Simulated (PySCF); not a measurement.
# C₇H₈S: spin–spin coupling calculation

- system: C₇H₈S, SMILES C=CCc1cccs1
- method: PBE0/pcseg-1 indirect spin-spin coupling, non-relativistic, gas phase (PySCF 2.14.0)

The geometry comes from this level: GFN2-xTB. It belongs to a series of runs on one base structure; here: PBE0/pcseg-1; grid level 3.

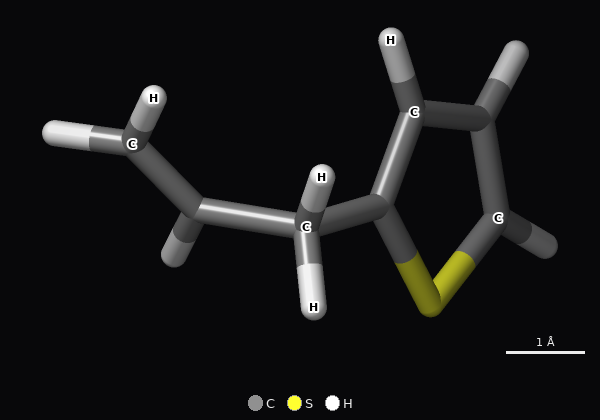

Fig. 1: The input geometry (stick view, seen at a tilt). Bond lengths as drawn: C–C 1.32 to 1.50 Å, C–H 1.07 to 1.09 Å and C–S 1.72 to 1.73 Å.

The input
```
{"job": {"kind": "j", "xc": "PBE0", "basis": "pcseg-1", "grid": 3}, "charge": 0, "multiplicity": 1}
C     -2.888611     0.128699    -0.260869
C     -1.764727    -0.465513    -0.610930
C     -0.775918    -1.045845     0.359411
C      0.560183    -0.401568     0.179509
C      0.969783     0.813469     0.631892
C      2.289890     1.136348     0.242256
C      2.865516     0.163241    -0.505576
S      1.805449    -1.168561    -0.752070
H     -3.569432     0.534795    -0.989111
H     -3.180085     0.227002     0.772179
H     -1.487535    -0.552242    -1.653184
H     -0.685667    -2.120649     0.181224
H     -1.125636    -0.888085     1.382339
H      0.348219     1.456718     1.229355
H      2.782694     2.053981     0.509914
H      3.848278     0.137153    -0.932511
```

The first line tells a small driver script what to run in PySCF; the rest is the geometry in Å.

Machine: 1 CPU thread, shared host.

Launch command:
```bash
OMP_NUM_THREADS=1 python <driver script> task.json out
```

What the program printed
```
coarse grid: 14192 points
cycle   1  E = -669.0804970859  dE =  1.343e+00  |g| = 3.718e-01  |ddm| = 4.376e+00
cycle   2  E = -669.0605310423  dE =  1.997e-02  |g| = 4.604e-01  |ddm| = 9.288e-01
cycle   3  E = -669.1172737037  dE = -5.674e-02  |g| = 9.683e-02  |ddm| = 6.424e-01
cycle   4  E = -669.1199610025  dE = -2.687e-03  |g| = 2.838e-02  |ddm| = 1.716e-01
cycle   5  E = -669.1201547653  dE = -1.938e-04  |g| = 1.054e-02  |ddm| = 3.703e-02
cycle   6  E = -669.1201826308  dE = -2.787e-05  |g| = 3.665e-03  |ddm| = 1.685e-02
cycle   7  E = -669.1201860123  dE = -3.381e-06  |g| = 9.508e-04  |ddm| = 4.623e-03
final grid: 196176 points
cycle   8  E = -669.1726535721  dE = -2.521e-05  |g| = 9.406e-03  |ddm| = 3.960e-02
cycle   9  E = -669.1726316844  dE =  2.189e-05  |g| = 1.275e-02  |ddm| = 2.639e-02
cycle  10  E = -669.1726779977  dE = -4.631e-05  |g| = 1.503e-03  |ddm| = 1.770e-02
cycle  11  E = -669.1726786713  dE = -6.736e-07  |g| = 3.032e-04  |ddm| = 2.359e-03
cycle  12  E = -669.1726786920  dE = -2.070e-08  |g| = 1.059e-04  |ddm| = 3.630e-04
cycle  13  E = -669.1726786946  dE = -2.598e-09  |g| = 3.041e-05  |ddm| = 1.279e-04
cycle  14  E = -669.1726786948  dE = -2.310e-10  |g| = 1.171e-05  |ddm| = 5.206e-05
```

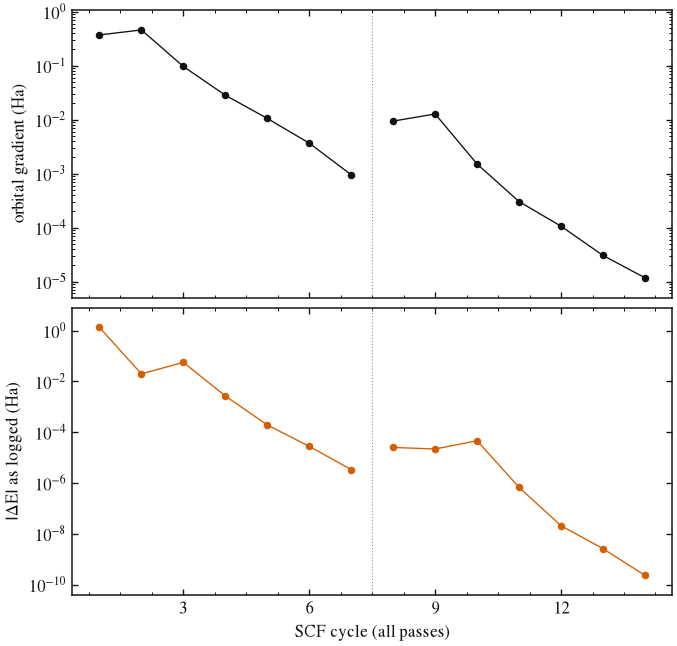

Fig. 2: Convergence of the self-consistent field: orbital gradient and size of the energy change against the SCF cycle. The dotted line marks the change from a coarse to the final integration grid. The first 7 cycles use a coarse grid, the final grid takes over at cycle 8, and the field converges after 14 cycles in all.

```
converged SCF energy = -669.1726786948

Indirect spin-spin couplings (Hz)
  i      j    bonds     total        FC       PSO       DSO        SD
  0 C    1 C    1     90.036    99.539    -9.649     0.146         -
  0 C    2 C    2     -0.404    -0.057    -0.315    -0.033         -
  0 C    3 C    3      5.531     5.445     0.108    -0.022         -
  0 C    6 C    5      0.168     0.204     0.012    -0.048         -
  0 C    8 H    1    160.727   160.026     0.105     0.596         -
  0 C    9 H    1    156.609   155.866     0.103     0.640         -
  0 C   10 H    2     -2.618    -0.853    -1.235    -0.530         -
  0 C   11 H    3      7.730     7.928     0.161    -0.359         -
  0 C   12 H    3      5.171     5.426    -0.302     0.047         -
  1 C    2 C    1     53.135    54.037    -1.139     0.237         -
  1 C    3 C    2     -7.137    -6.928    -0.296     0.087         -
  1 C    4 C    3      2.951     2.913     0.017     0.021         -
  1 C    5 C    4     -1.529    -1.533     0.035    -0.030         -
  1 C    6 C    4      1.842     1.856     0.027    -0.041         -
  1 C    7 S    3      0.310     0.290     0.020    -0.000         -
  1 C    8 H    2     -2.994    -1.113    -1.349    -0.532         -
  1 C    9 H    2     -4.502    -2.499    -1.498    -0.505         -
  1 C   10 H    1    156.925   156.236    -0.216     0.905         -
  1 C   11 H    2     -8.762    -8.787     0.063    -0.037         -
  1 C   12 H    2     -4.504    -4.242    -0.176    -0.086         -
  1 C   13 H    4     -1.052    -1.128    -0.003     0.079         -
  1 C   14 H    5      0.229     0.278     0.134    -0.183         -
  1 C   15 H    5     -0.956    -0.851     0.124    -0.230         -
  2 C    3 C    1     60.956    61.624    -0.972     0.304         -
  2 C    4 C    2      1.415     1.683    -0.272     0.004         -
  2 C    5 C    3      4.064     4.089     0.041    -0.065         -
  2 C    6 C    3      1.114     1.261    -0.070    -0.077         -
  2 C    7 S    2      4.232     4.536    -0.306     0.002         -
  2 C    8 H    3     10.312    10.532     0.225    -0.445         -
  2 C    9 H    3      6.608     6.693    -0.131     0.046         -
  2 C   10 H    2      3.340     3.435     0.049    -0.145         -
  2 C   11 H    1    146.599   144.960     0.651     0.988         -
  2 C   12 H    1    144.737   143.211     0.541     0.986         -
  2 C   13 H    3      2.622     2.630    -0.056     0.049         -
  2 C   15 H    4      0.756     0.947     0.183    -0.374         -
  3 C    4 C    1     86.366    93.796    -7.735     0.304         -
  3 C    5 C    2      0.182     0.136     0.013     0.033         -
  3 C    6 C    2      7.456     8.385    -0.967     0.037         -
  3 C    7 S    1    -10.763    -4.535    -6.285     0.058         -
  3 C    8 H    4     -1.562    -1.526     0.150    -0.186         -
  3 C    9 H    4     -1.667    -1.653     0.038    -0.052         -
  3 C   10 H    3      2.680     2.531    -0.085     0.234         -
  3 C   11 H    2     -8.988    -8.979    -0.140     0.131         -
  3 C   12 H    2     -3.559    -3.613    -0.063     0.116         -
  3 C   13 H    2      3.577     4.907    -1.109    -0.221         -
  3 C   14 H    3      8.438     8.629     0.274    -0.464         -
  3 C   15 H    3      2.765     3.191     0.080    -0.506         -
  4 C    5 C    1     75.254    79.805    -4.812     0.261         -
  4 C    6 C    2     -0.732    -0.793     0.046     0.015         -
  4 C    7 S    2      0.584     0.993    -0.406    -0.003         -
  4 C   11 H    3      4.816     4.993     0.213    -0.390         -
  4 C   12 H    3      3.483     3.610    -0.225     0.098         -
  4 C   13 H    1    161.174   160.149    -0.003     1.029         -
  4 C   14 H    2      2.510     3.388    -0.565    -0.312         -
  4 C   15 H    3      7.604     7.905     0.230    -0.531         -
  5 C    6 C    1     83.991    91.432    -7.692     0.250         -
  5 C    7 S    2     -0.257     0.203    -0.454    -0.006         -
  5 C   11 H    4     -0.392    -0.203     0.143    -0.331         -
  5 C   12 H    4     -1.356    -1.271     0.140    -0.225         -
  5 C   13 H    2      2.587     3.458    -0.564    -0.306         -
  5 C   14 H    1    161.942   161.002     0.005     0.935         -
  5 C   15 H    2      0.699     1.997    -0.846    -0.451         -
  6 C    7 S    1    -10.575    -4.549    -6.072     0.046         -
  6 C   10 H    5     -0.161    -0.069     0.018    -0.109         -
  6 C   12 H    4      1.424     1.621     0.105    -0.302         -
  6 C   13 H    3      9.038     9.225     0.327    -0.514         -
  6 C   14 H    2      3.959     5.264    -0.928    -0.378         -
  6 C   15 H    1    178.881   178.178    -0.287     0.990         -
  7 S    8 H    5      0.199     0.230     0.021    -0.051         -
  7 S   11 H    3      1.801     1.845    -0.095     0.051         -
  7 S   12 H    3      2.728     2.892    -0.074    -0.091         -
  7 S   13 H    3      1.356     1.566    -0.064    -0.146         -
  7 S   14 H    3      1.451     1.629    -0.029    -0.149         -
  7 S   15 H    2      7.634     8.838    -1.125    -0.080         -
  8 H    9 H    2     -1.884    -1.068     2.689    -3.505         -
  8 H   10 H    3      7.952     8.439     0.142    -0.629         -
  8 H   11 H    4     -3.131    -2.590     1.021    -1.563         -
  8 H   12 H    4     -0.994    -0.363     0.984    -1.615         -
  8 H   14 H    7     -0.213    -0.009     0.371    -0.576         -
  8 H   15 H    7     -0.294     0.008     0.414    -0.716         -
  9 H   10 H    3     12.137    13.771     1.615    -3.250         -
  9 H   11 H    4     -3.010    -2.682     0.692    -1.021         -
  9 H   13 H    6      0.295     0.060    -0.424     0.660         -
  9 H   14 H    7     -0.194    -0.023     0.329    -0.500         -
  9 H   15 H    7     -0.314     0.027     0.473    -0.814         -
 10 H   11 H    3      2.775     2.683     0.473    -0.381         -
 10 H   12 H    3      7.419     8.340     1.809    -2.730         -
 10 H   14 H    6     -0.294    -0.011     0.471    -0.753         -
 10 H   15 H    6     -0.335     0.028     0.344    -0.708         -
 11 H   12 H    2    -13.400   -13.180     1.718    -1.938         -
 11 H   13 H    4     -0.973    -0.488     1.055    -1.539         -
 11 H   14 H    5     -0.186     0.363     0.854    -1.403         -
 11 H   15 H    5     -0.493     0.183     0.654    -1.331         -
 12 H   13 H    4     -0.517    -0.908    -0.645     1.036         -
 12 H   15 H    5     -0.537     0.056     0.764    -1.356         -
 13 H   14 H    3      2.777     2.966     0.439    -0.628         -
 13 H   15 H    4     -0.217     0.573     1.260    -2.050         -
 14 H   15 H    3      4.188     4.571     0.522    -0.905         -
```

Results in brief

```tsv
quantity	value
outcome	converged
total energy	−669.172679 hartree
HOMO	−6.64 eV
LUMO	−0.47 eV
dipole moment	0.47 D
wall time	32 s
peak memory	0.82 GiB
```

Settings chosen away from the usual ones: PBE0/pcseg-1; grid level 3.

Hardware used: one thread of Arm Neoverse V2. The machine was shared with other jobs.
